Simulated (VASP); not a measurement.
# K: convergence with the k-mesh and plane-wave cutoff, part 2 of 3

Aim: find how far the k-mesh and plane-wave cutoff must be pushed for K, and what that costs. The series runs use r2SCAN. The start is a cell from a database of measured crystal structures.

VASP 6.6.1; r2SCAN; plane waves and PAW (K_sv).

Still holding for the runs below: This run has no spin polarisation. Its electron count is odd, so without a moment it is a metal by construction.

So far. Step 8 (K-mesh: 11 11 11): Against the run before the energy moves by +1.87 meV an atom while the pressure stays within 0.01 GPa, after 11 cycles in 29 s.

The database entry behind the starting cell lists a temperature near 5 K, so it need not match the best structure at ambient conditions.

## 9. The k-mesh series as a table

This step: convergence of r2SCAN results with the mesh; plane waves and PAW (VASP 6.6.1).

Derived from the runs above.

Differences are taken from the run with 11 11 11. Results of the series, by row:

| setting | status | energy less the reference (meV/atom) | pressure (GPa) | SCF cycles | wall time (s) |
| --- | --- | --- | --- | --- | --- |
| 2 2 2 | converged | 701.7 | 0.4264 | 14 | 6 |
| 3 3 3 | converged | -96.68 | 0.1525 | 11 | 6.2 |
| 4 4 4 | converged | 73.3 | 0.3594 | 11 | 8 |
| 5 5 5 | converged | 2.678 | 0.2612 | 11 | 8.8 |
| 7 7 7 | converged | 0.1187 | 0.2592 | 11 | 13.2 |
| 9 9 9 | converged | -1.87 | 0.2592 | 11 | 19.8 |
| 11 11 11 | converged | 0 | 0.2622 | 11 | 29 |

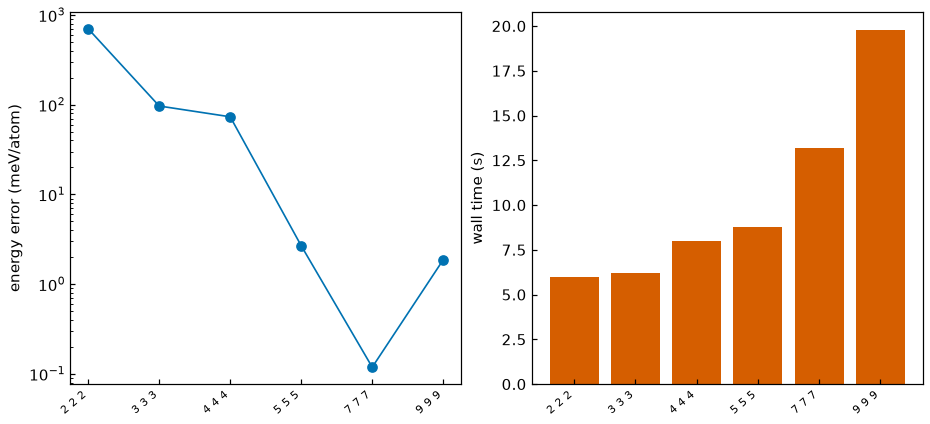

The energy error in size, against the reference run (errors under 0.01 are drawn at 0.01), and the wall time by setting.

## 10. Plane-wave cutoff: ENCUT = 160

This step: r2SCAN; plane waves and PAW (K_sv) (VASP 6.6.1).

The basis grows with ENCUT, and energy and stress both move with it.

Contents of INCAR:

```
SYSTEM = K
PREC = Accurate
ENCUT = 160
EDIFF = 1E-06
NELM = 100
ISMEAR = -1
SIGMA = 0.05
LREAL = .FALSE.
ALGO = Normal
METAGGA = R2SCAN
LASPH = .TRUE.
NBANDS = 10
LORBIT = 11
LWAVE = .FALSE.
LCHARG = .FALSE.
KPAR = 2
ISIF = 2
```

Contents of POSCAR:

```
K
1.0
   -2.6125000000      2.6125000000      2.6125000000
    2.6125000000     -2.6125000000      2.6125000000
    2.6125000000      2.6125000000     -2.6125000000
K
1
Direct
    0.0000000000      0.0000000000      0.0000000000
```

Contents of KPOINTS:

```
Automatic mesh
0
Gamma
6 6 6
0 0 0
```

Potentials, in the order of the species: K_sv (PBE family, release 64).

Started as:

```console
$ mpirun -np 2 vasp_std
```

What it wrote:

```text
[... set-up lines as in an earlier step ...]
 entering main loop
       N       E                     dE             d eps       ncg     rms          rms(c)
DAV:   1     0.153867869203E+00    0.15387E+00   -0.23783E+03   432   0.293E+02
DAV:   2    -0.818877533739E+01   -0.83426E+01   -0.82848E+01   350   0.717E+01
DAV:   3    -0.835106328876E+01   -0.16229E+00   -0.16222E+00   486   0.701E+00
DAV:   4    -0.835354222679E+01   -0.24789E-02   -0.24786E-02   392   0.789E-01
DAV:   5    -0.835363661746E+01   -0.94391E-04   -0.94390E-04   466   0.860E-02    0.555E+00
DAV:   6    -0.595814138205E+01    0.23955E+01   -0.12066E+00   336   0.713E+00    0.140E+00
DAV:   7    -0.597236965162E+01   -0.14228E-01   -0.86879E-03   442   0.541E-01    0.723E-01
DAV:   8    -0.599063072313E+01   -0.18261E-01   -0.12935E-02   324   0.667E-01    0.994E-02
DAV:   9    -0.599093070781E+01   -0.29998E-03   -0.53086E-04   386   0.172E-01    0.414E-02
DAV:  10    -0.599098108786E+01   -0.50380E-04   -0.14606E-05   392   0.278E-02    0.226E-02
DAV:  11    -0.599098128348E+01   -0.19562E-06   -0.28928E-06   444   0.153E-02
   1 F= -.59909813E+01 E0= -.59832787E+01  d E =-.154053E-01
```

It took 5.2 s on 2 MPI ranks of Intel Xeon Platinum 8488C (Sapphire Rapids), shared host; peak memory 0.21 GiB; 9.4 s of CPU time.

OUTCAR, selected parts (step 10):

```text
   k-points           NKPTS =     16   k-points in BZ     NKDIM =     16   number of bands    NBANDS=     10

   ENCUT  =  160.0 eV  11.76 Ry    3.43 a.u.   4.67  4.67  4.67*2*pi/ulx,y,z

   NELECT =       9.0000    total number of electrons

 E-fermi :   0.1232

 k-point     1 :       0.0000    0.0000    0.0000
  band No.  band energies     occupation
      1     -33.8405      2.00000
      2     -16.4157      2.00000
      3     -16.4157      2.00000
      4     -16.4157      2.00000
      5      -2.1820      2.00000
      6       4.9121      0.00000
      7       4.9121      0.00000
      8       4.9122      0.00000
      9       5.9401      0.00000
     10       5.9401      0.00000

  Total       -3.3822573     -3.3822573     -3.3822573      0.0000000     -0.0000000      0.0000000
  in kB      -75.9780833    -75.9780833    -75.9780833      0.0000000     -0.0000000      0.0000000
  external PRESSURE =     -75.9780833 kB  Pullay stress =       0.0000000 kB

 POSITION                                       TOTAL-FORCE (eV/Angst)
 -----------------------------------------------------------------------------------
      0.00000      0.00000      0.00000         0.000000      0.000000      0.000000
 -----------------------------------------------------------------------------------
    total drift:                                0.000000     -0.000000      0.000000

  FREE ENERGIE OF THE ION-ELECTRON SYSTEM (eV)
  ---------------------------------------------------
  free  energy   TOTEN  =        -5.9909812835 eV

  energy  without entropy=       -5.9755760169  energy(sigma->0) =       -5.98327865

[... 3 parts as in an earlier step ...]

[... 12 further parts left out ...]
```

The k-mesh is coarse for a metal.

Numbers from this step:

```
irreducible k-points    : 16
free energy (TOTEN)     : -5.991 eV
energy at zero smearing : -5.983 eV
Fermi energy            : 0.1232 eV
pressure                : -7.598 GPa
```

The series starts at -5.9833 eV an atom and -7.60 GPa, after 11 cycles in 5.2 s.

## 11. Plane-wave cutoff: ENCUT = 190

Changes to INCAR since step 10:

```diff
@@ -2,3 +2,3 @@
 PREC = Accurate
-ENCUT = 160
+ENCUT = 190
 EDIFF = 1E-06
```

POSCAR is that of step 10.

KPOINTS is that of step 10.

Started as:

```console
$ mpirun -np 2 vasp_std
```

What it wrote:

```text
[... set-up lines as in an earlier step ...]
 entering main loop
       N       E                     dE             d eps       ncg     rms          rms(c)
DAV:   1     0.715777857943E+01    0.71578E+01   -0.24819E+03   400   0.334E+02
DAV:   2    -0.791973856912E+01   -0.15078E+02   -0.14943E+02   366   0.101E+02
DAV:   3    -0.834291870063E+01   -0.42318E+00   -0.42248E+00   480   0.107E+01
DAV:   4    -0.835196651394E+01   -0.90478E-02   -0.90465E-02   426   0.164E+00
[...]
DAV:  11    -0.601220263747E+01   -0.32592E-05   -0.70689E-07   456   0.557E-03    0.157E-03
DAV:  12    -0.601220369392E+01   -0.10564E-05   -0.19687E-07   234   0.301E-03    0.424E-04
DAV:  13    -0.601220369619E+01   -0.22751E-08   -0.13962E-08   184   0.728E-04
   1 F= -.60122037E+01 E0= -.60045079E+01  d E =-.153916E-01
```

Wall time 6 s (2 MPI ranks); peak memory 0.22 GiB; 11 s of CPU time.

OUTCAR, selected parts (step 11):

```text
  Total       -0.4169602     -0.4169602     -0.4169602      0.0000000     -0.0000000      0.0000000
  in kB       -9.3664785     -9.3664785     -9.3664785      0.0000000     -0.0000000      0.0000000
  external PRESSURE =      -9.3664785 kB  Pullay stress =       0.0000000 kB

 POSITION                                       TOTAL-FORCE (eV/Angst)
 -----------------------------------------------------------------------------------
      0.00000      0.00000      0.00000        -0.000000      0.000000     -0.000000
 -----------------------------------------------------------------------------------
    total drift:                                0.000000     -0.000000      0.000000

  FREE ENERGIE OF THE ION-ELECTRON SYSTEM (eV)
  ---------------------------------------------------
  free  energy   TOTEN  =        -6.0122036962 eV

  energy  without entropy=       -5.9968120773  energy(sigma->0) =       -6.00450789

[... 1 part as in an earlier step ...]

[... 2 further parts left out ...]
[key lines of the parts left out:]
E-fermi :   0.0594
```

Against the run before the energy moves by -21.23 meV an atom and the pressure by +6.66 GPa, after 13 cycles in 6 s.

## 12. Plane-wave cutoff: ENCUT = 230

Changes to INCAR since step 11:

```diff
@@ -2,3 +2,3 @@
 PREC = Accurate
-ENCUT = 190
+ENCUT = 230
 EDIFF = 1E-06
```

POSCAR is that of step 11.

KPOINTS is that of step 11.

Started as:

```console
$ mpirun -np 2 vasp_std
```

What it wrote:

```text
[... set-up lines as in an earlier step ...]
 entering main loop
       N       E                     dE             d eps       ncg     rms          rms(c)
DAV:   1     0.873239142098E+01    0.87324E+01   -0.25895E+03   376   0.377E+02
DAV:   2    -0.794794591121E+01   -0.16680E+02   -0.16572E+02   356   0.116E+02
DAV:   3    -0.833551603720E+01   -0.38757E+00   -0.38514E+00   502   0.116E+01
DAV:   4    -0.834238440894E+01   -0.68684E-02   -0.68667E-02   422   0.120E+00
[...]
DAV:   9    -0.597998395160E+01    0.11477E-04   -0.12647E-04   452   0.888E-02    0.515E-02
DAV:  10    -0.598017412946E+01   -0.19018E-03   -0.23923E-04   338   0.122E-01    0.987E-03
DAV:  11    -0.598017330810E+01    0.82136E-06   -0.40622E-06   458   0.139E-02
   1 F= -.59801733E+01 E0= -.59724834E+01  d E =-.153799E-01
```

Run time: 5.6 s. Hardware: 2 MPI ranks; peak memory 0.24 GiB.

From OUTCAR (step 12):

```text
  Total        0.0922443      0.0922443      0.0922443     -0.0000000      0.0000000     -0.0000000
  in kB        2.0721506      2.0721506      2.0721506     -0.0000000      0.0000000     -0.0000000
  external PRESSURE =       2.0721506 kB  Pullay stress =       0.0000000 kB

 POSITION                                       TOTAL-FORCE (eV/Angst)
 -----------------------------------------------------------------------------------
      0.00000      0.00000      0.00000        -0.000000     -0.000000     -0.000000
 -----------------------------------------------------------------------------------
    total drift:                                0.000000      0.000000      0.000000

  FREE ENERGIE OF THE ION-ELECTRON SYSTEM (eV)
  ---------------------------------------------------
  free  energy   TOTEN  =        -5.9801733081 eV

  energy  without entropy=       -5.9647934395  energy(sigma->0) =       -5.97248337

[... 1 part as in an earlier step ...]

[... 2 further parts left out ...]
[key lines of the parts left out:]
E-fermi :   0.0338
```

Against the run before the energy moves by +32.02 meV an atom and the pressure by +1.14 GPa, after 11 cycles in 5.6 s.

## 13. Plane-wave cutoff: ENCUT = 260

Changes to INCAR since step 12:

```diff
@@ -2,3 +2,3 @@
 PREC = Accurate
-ENCUT = 230
+ENCUT = 260
 EDIFF = 1E-06
```

POSCAR is that of step 12.

KPOINTS is that of step 12.

Started as:

```console
$ mpirun -np 2 vasp_std
```

What it wrote:

```text
[... set-up lines as in an earlier step ...]
 entering main loop
       N       E                     dE             d eps       ncg     rms          rms(c)
DAV:   1     0.189138230948E+02    0.18914E+02   -0.27736E+03   336   0.430E+02
DAV:   2    -0.754334176932E+01   -0.26457E+02   -0.26177E+02   350   0.146E+02
DAV:   3    -0.833893743238E+01   -0.79560E+00   -0.79253E+00   510   0.185E+01
DAV:   4    -0.835057299233E+01   -0.11636E-01   -0.11630E-01   436   0.193E+00
[...]
DAV:  10    -0.598352398141E+01   -0.16411E-03   -0.20068E-04   342   0.126E-01    0.118E-02
DAV:  11    -0.598352188765E+01    0.20938E-05   -0.44960E-06   430   0.146E-02    0.565E-03
DAV:  12    -0.598352238617E+01   -0.49853E-06   -0.31986E-07   336   0.648E-03
   1 F= -.59835224E+01 E0= -.59758334E+01  d E =-.153779E-01
```

Wall time 6.2 s (2 MPI ranks); peak memory 0.24 GiB.

OUTCAR, selected parts (step 13):

```text
  Total        0.0512943      0.0512943      0.0512943      0.0000000     -0.0000000      0.0000000
  in kB        1.1522609      1.1522609      1.1522609      0.0000000     -0.0000000      0.0000000
  external PRESSURE =       1.1522609 kB  Pullay stress =       0.0000000 kB

 POSITION                                       TOTAL-FORCE (eV/Angst)
 -----------------------------------------------------------------------------------
      0.00000      0.00000      0.00000        -0.000000      0.000000     -0.000000
 -----------------------------------------------------------------------------------
    total drift:                                0.000000      0.000000     -0.000000

  FREE ENERGIE OF THE ION-ELECTRON SYSTEM (eV)
  ---------------------------------------------------
  free  energy   TOTEN  =        -5.9835223862 eV

  energy  without entropy=       -5.9681444919  energy(sigma->0) =       -5.97583344

[... 1 part as in an earlier step ...]

[... 2 further parts left out ...]
[key lines of the parts left out:]
E-fermi :   0.0276
```

Against the run before the energy moves by -3.35 meV an atom and the pressure by -0.09 GPa, after 12 cycles in 6.2 s.

## 14. Plane-wave cutoff: ENCUT = 300

Changes to INCAR since step 13:

```diff
@@ -2,3 +2,3 @@
 PREC = Accurate
-ENCUT = 260
+ENCUT = 300
 EDIFF = 1E-06
```

POSCAR is that of step 13.

KPOINTS is that of step 13.

Started as:

```console
$ mpirun -np 2 vasp_std
```

What it wrote:

```text
[... set-up lines as in an earlier step ...]
 entering main loop
       N       E                     dE             d eps       ncg     rms          rms(c)
DAV:   1     0.279479465629E+02    0.27948E+02   -0.27125E+03   328   0.458E+02
DAV:   2    -0.720518442680E+01   -0.35153E+02   -0.34771E+02   352   0.159E+02
DAV:   3    -0.832681614691E+01   -0.11216E+01   -0.11186E+01   494   0.232E+01
DAV:   4    -0.835938212295E+01   -0.32566E-01   -0.32558E-01   442   0.361E+00
[...]
DAV:   9    -0.599056382167E+01   -0.59349E-04   -0.10632E-04   474   0.800E-02    0.397E-02
DAV:  10    -0.599067157878E+01   -0.10776E-03   -0.15174E-04   336   0.986E-02    0.576E-03
DAV:  11    -0.599067156619E+01    0.12597E-07   -0.10612E-06   478   0.765E-03
   1 F= -.59906716E+01 E0= -.59829835E+01  d E =-.153761E-01
```

The job ended after 9.2 s (2 MPI ranks; peak memory 0.28 GiB; 18 s of CPU time).

OUTCAR, selected parts (step 14):

```text
  Total        0.0487828      0.0487828      0.0487828     -0.0000000     -0.0000000     -0.0000000
  in kB        1.0958434      1.0958434      1.0958434     -0.0000000     -0.0000000     -0.0000000
  external PRESSURE =       1.0958434 kB  Pullay stress =       0.0000000 kB

 POSITION                                       TOTAL-FORCE (eV/Angst)
 -----------------------------------------------------------------------------------
      0.00000      0.00000      0.00000        -0.000000     -0.000000      0.000000
 -----------------------------------------------------------------------------------
    total drift:                                0.000000     -0.000000     -0.000000

  FREE ENERGIE OF THE ION-ELECTRON SYSTEM (eV)
  ---------------------------------------------------
  free  energy   TOTEN  =        -5.9906715662 eV

  energy  without entropy=       -5.9752954781  energy(sigma->0) =       -5.98298352

[... 1 part as in an earlier step ...]

[... 2 further parts left out ...]
[key lines of the parts left out:]
E-fermi :   0.0205
```

Against the run before the energy moves by -7.15 meV an atom and the pressure by -0.01 GPa, after 11 cycles in 9.2 s.

## 15. Plane-wave cutoff: ENCUT = 340

Changes to INCAR since step 14:

```diff
@@ -2,3 +2,3 @@
 PREC = Accurate
-ENCUT = 300
+ENCUT = 340
 EDIFF = 1E-06
```

POSCAR is that of step 14.

KPOINTS is that of step 14.

Started as:

```console
$ mpirun -np 2 vasp_std
```

What it wrote:

```text
[... set-up lines as in an earlier step ...]
 entering main loop
       N       E                     dE             d eps       ncg     rms          rms(c)
DAV:   1     0.272123678414E+02    0.27212E+02   -0.30758E+03   320   0.518E+02
DAV:   2    -0.712601576765E+01   -0.34338E+02   -0.33876E+02   348   0.168E+02
DAV:   3    -0.835157507981E+01   -0.12256E+01   -0.12236E+01   554   0.238E+01
DAV:   4    -0.836235646131E+01   -0.10781E-01   -0.10779E-01   436   0.221E+00
[...]
DAV:   9    -0.599284776025E+01   -0.77152E-04   -0.13576E-04   538   0.924E-02    0.385E-02
DAV:  10    -0.599294816788E+01   -0.10041E-03   -0.14595E-04   340   0.100E-01    0.654E-03
DAV:  11    -0.599294833377E+01   -0.16590E-06   -0.87749E-07   440   0.782E-03
   1 F= -.59929483E+01 E0= -.59852601E+01  d E =-.153765E-01
```

Run time: 9.2 s. Hardware: 2 MPI ranks; peak memory 0.28 GiB.

OUTCAR, selected parts (step 15):

```text
  Total        0.0924603      0.0924603      0.0924603      0.0000000      0.0000000     -0.0000000
  in kB        2.0770013      2.0770013      2.0770013      0.0000000      0.0000000     -0.0000000
  external PRESSURE =       2.0770013 kB  Pullay stress =       0.0000000 kB

 POSITION                                       TOTAL-FORCE (eV/Angst)
 -----------------------------------------------------------------------------------
      0.00000      0.00000      0.00000        -0.000000     -0.000000      0.000000
 -----------------------------------------------------------------------------------
    total drift:                               -0.000000     -0.000000     -0.000000

  FREE ENERGIE OF THE ION-ELECTRON SYSTEM (eV)
  ---------------------------------------------------
  free  energy   TOTEN  =        -5.9929483338 eV

  energy  without entropy=       -5.9775718115  energy(sigma->0) =       -5.98526007

[... 1 part as in an earlier step ...]

[... 2 further parts left out ...]
[key lines of the parts left out:]
E-fermi :   0.0193
```

Against the run before the energy moves by -2.28 meV an atom and the pressure by +0.10 GPa, after 11 cycles in 9.2 s.

## 16. Plane-wave cutoff: ENCUT = 410

Changes to INCAR since step 15:

```diff
@@ -2,3 +2,3 @@
 PREC = Accurate
-ENCUT = 340
+ENCUT = 410
 EDIFF = 1E-06
```

POSCAR is that of step 15.

KPOINTS is that of step 15.

Started as:

```console
$ mpirun -np 2 vasp_std
```

What it wrote:

```text
[... set-up lines as in an earlier step ...]
 entering main loop
       N       E                     dE             d eps       ncg     rms          rms(c)
DAV:   1     0.309585451347E+02    0.30959E+02   -0.32386E+03   320   0.580E+02
DAV:   2    -0.690522824917E+01   -0.37864E+02   -0.37567E+02   346   0.186E+02
DAV:   3    -0.833727422898E+01   -0.14320E+01   -0.14283E+01   524   0.258E+01
DAV:   4    -0.836353646472E+01   -0.26262E-01   -0.26244E-01   422   0.312E+00
[...]
DAV:   9    -0.599347633800E+01   -0.10381E-03   -0.19132E-04   514   0.122E-01    0.363E-02
DAV:  10    -0.599357399762E+01   -0.97660E-04   -0.15997E-04   346   0.105E-01    0.590E-03
DAV:  11    -0.599357473775E+01   -0.74014E-06   -0.23484E-06   466   0.118E-02
   1 F= -.59935747E+01 E0= -.59858859E+01  d E =-.153777E-01
```

Wall time 12 s (2 MPI ranks); peak memory 0.3 GiB; 22 s of CPU time.

Parts of OUTCAR (step 16):

```text
  Total        0.1341088      0.1341088      0.1341088      0.0000000     -0.0000000      0.0000000
  in kB        3.0125834      3.0125834      3.0125834      0.0000000     -0.0000000      0.0000000
  external PRESSURE =       3.0125834 kB  Pullay stress =       0.0000000 kB

  FREE ENERGIE OF THE ION-ELECTRON SYSTEM (eV)
  ---------------------------------------------------
  free  energy   TOTEN  =        -5.9935747378 eV

  energy  without entropy=       -5.9781970788  energy(sigma->0) =       -5.98588591

[... 2 parts as in an earlier step ...]

[... 2 further parts left out ...]
[key lines of the parts left out:]
E-fermi :   0.0220
```

Against the run before the energy moves by -0.63 meV an atom and the pressure by +0.09 GPa, after 11 cycles in 12 s.

(Part 2 of 3 ends here.)

[Lines on the potential files, build, host, timing and source positions are cut from VASP's logs without a mark.]

[Logs are printed without paths, hosts, clocks, repeated set-up lines and the standing remarks that a program may print on its own settings, such as how far it seeks lower states.]

[Hosts, paths, dates, database ids (printed as entryN), source tags and the programs' standing remarks are cut or masked in the printed files.]

[A measured line is paired with the nearest computed mode of its activity, which favours agreement.]

[In band tables of VASP the shares of atoms and orbitals are scaled to a sum of 1 inside the atoms' spheres.]
